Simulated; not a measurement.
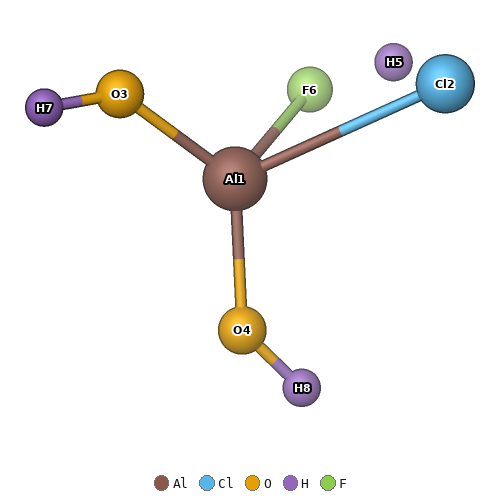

The system is the reacting system AlClFH₃O₂ (fragments AlClFH₃O₂ where the first distance is long, AlFH₂O₂ + ClH where the second is long); the picture shows the reference structure. First axis: distance Cl2–H5 (bond that forms). Second axis: distance Al1–Cl2 (bond that breaks). Relaxed at each point: all other coordinates. The scan uses a 13 × 13 grid. Points are written as (first, second). Energies are in kJ/mol, from the lowest grid point. Energies and slopes of some neighbouring points disagree (a jump in structure or state, or too coarse a mesh). The reference is spin-restricted, so regions where a bond is pulled apart into radicals lie too high. Theory: RHF/def2-SVP.

Its coordinates:

```xyz
8

Al   -0.1030    0.2818   -0.1659
Cl    1.9347   -1.3046    0.1555
O    -0.6110    0.2783   -1.7434
O    -0.1047    1.5351    0.9234
H     0.3585   -1.8716    0.6646
F    -0.7798   -1.5037    0.7371
H    -0.8763    0.9162   -2.3794
H     0.1816    1.6684    1.8082
```

Range: distance Cl2–H5 (bond that forms) from 1.197 to 2.697 Å; distance Al1–Cl2 (bond that breaks) from 2.007 to 3.807 Å.

**What landscape does the calculation give?**

The lowest grid point is at (2.542 Å, 2.199 Å). Some other grid points that lie below all their computed neighbours, which need not make them true minima: (1.264 Å, 2.764 Å) (6 kJ/mol higher). The highest grid point, (2.697 Å, 3.807 Å), lies 295 kJ/mol above the lowest.

| second ↓, first → | 1.197 | 1.264 | 1.357 | 1.462 | 1.577 | 1.699 | 1.828 | 1.962 | 2.101 | 2.244 | 2.391 | 2.542 | 2.697 |
| --- | --- | --- | --- | --- | --- | --- | --- | --- | --- | --- | --- | --- | --- |
| 3.807 | 27 | 14 | 24 | 56 | 104 | 147 | 177 | 200 | 221 | 241 | 260 | 278 | 295 |
| 3.621 | 25 | 13 | 22 | 55 | 103 | 146 | 174 | 196 | 216 | 234 | 252 | 268 | 282 |
| 3.440 | 24 | 11 | 20 | 53 | 101 | 140 | 164 | 183 | 199 | 215 | 230 | 244 | 257 |
| 3.263 | 22 | 10 | 19 | 51 | 99 | 132 | 151 | 166 | 179 | 192 | 205 | 217 | 228 |
| 3.091 | 20 | 8 | 17 | 49 | 96 | 121 | 134 | 145 | 155 | 166 | 176 | 186 | 195 |
| 2.925 | 19 | 7 | 16 | 48 | 91 | 107 | 115 | 122 | 129 | 136 | 144 | 151 | 159 |
| 2.764 | 19 | 6 | 15 | 47 | 83 | 91 | 93 | 95 | 99 | 104 | 109 | 115 | 121 |
| 2.610 | 21 | 8 | 16 | 48 | 73 | 72 | 70 | 68 | 68 | 71 | 74 | 78 | 82 |
| 2.463 | 27 | 14 | 22 | 53 | 63 | 55 | 47 | 42 | 40 | 40 | 41 | 43 | 46 |
| 2.325 | 40 | 26 | 34 | 65 | 57 | 43 | 31 | 23 | 18 | 15 | 15 | 16 | 17 |
| 2.199 | 63 | 49 | 56 | 77 | 60 | 40 | 25 | 14 | 7 | 2 | 0 | 0 | 1 |
| 2.088 | 99 | 85 | 92 | 100 | 75 | 52 | 34 | 20 | 11 | 5 | 2 | 1 | 0 |
| 2.007 | 139 | 125 | 131 | 129 | 100 | 74 | 53 | 38 | 28 | 21 | 17 | 14 | 13 |

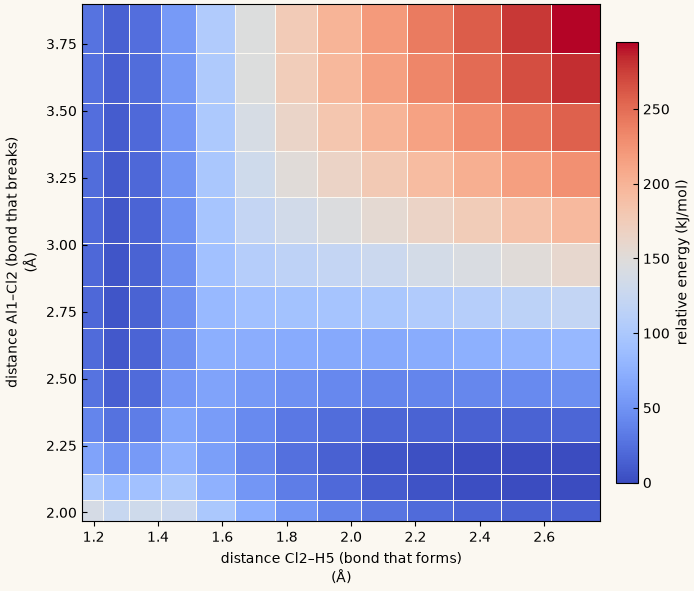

Drawn: one coloured cell a grid point.

Each point was launched as `dft run input.yaml --threads 1 --pin off --max-ram 2560MiB --backend cpu --events-out ev --progress --plain --runs-dir out`. Time for the 169 points that were run: 38 min on 1 thread of Arm Neoverse V1 (shared host).
